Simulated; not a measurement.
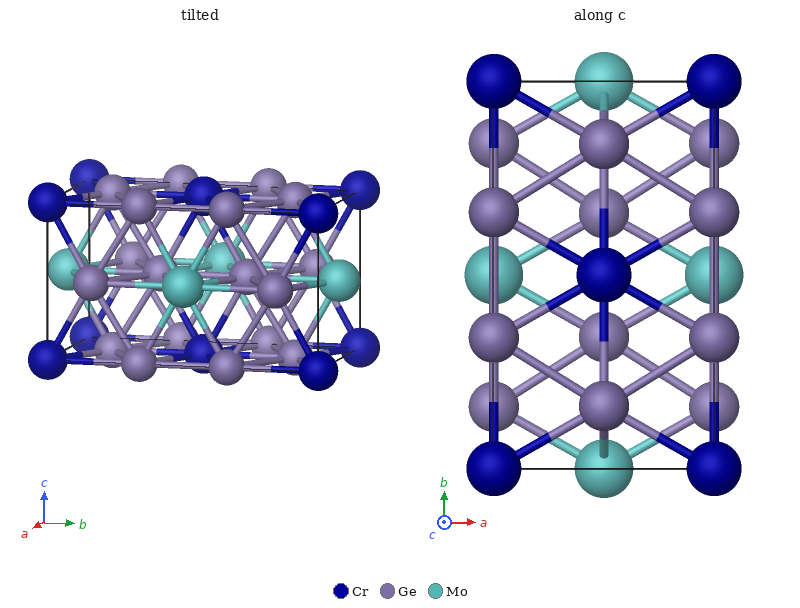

This ball-and-stick model is shown slightly off an axis and along the c axis. The edges of the conventional unit cell are marked.

CrGe4Mo, space group Cmmm (No. 65), a = 4.656 Å, b = 8.186 Å, c = 4.654 Å, α = 90.00°, β = 90.00°, γ = 90.00°. The initial geometry was a structure type filled with these elements by a generator (whether the compound takes this form wasn't checked). Earlier steps of the study, as a rule a relaxation of our own, may have changed the cell and positions, so they can lie some per cent off the listed ones. It was the input of a calculation with the program.

This one geometry was computed with an electronic-structure code (DFT, plane waves, PAW) at three levels of theory: PBE, PBEsol and r2SCAN.

Question: Which level gives the highest pressure at this volume, and what does that say about its equilibrium volume?

Answer: Highest: PBE (0.0 GPa), which points to the largest equilibrium volume. Lowest, with the smallest volume: PBEsol (-6.0 GPa). Levels within 0.5 GPa of each other can't be told apart.

Question: How does the band gap change with the level of theory?

Answer: All levels give a metal.

Question: Collect the results in a table.

Answer:
| level | cutoff (eV) | k-mesh of the run's cell | gap (eV) | pressure (GPa) |
| --- | --- | --- | --- | --- |
| PBE | 420 | 10×10×8 | metal | 0.0 |
| PBEsol | 420 | 10×10×8 | metal | -6.0 |
| r2SCAN | 500 | 10×10×8 | metal | -4.1 |

Gaps are taken on the k-mesh, the band path or extra points of each run.

Wall time of the runs with 6 atoms in the input: PBE single point, 48 s; PBEsol single point, 50 s; r2SCAN single point, 85 s. They ran on 4 threads of Arm Neoverse V1. Launch command: `dft run input.yaml --threads 4 --pin off --max-ram 8192MiB --backend cpu --events-out ev --progress --plain --runs-dir out`. This isn't a like-for-like benchmark. The hosts were shared with other jobs. The program was a development build.
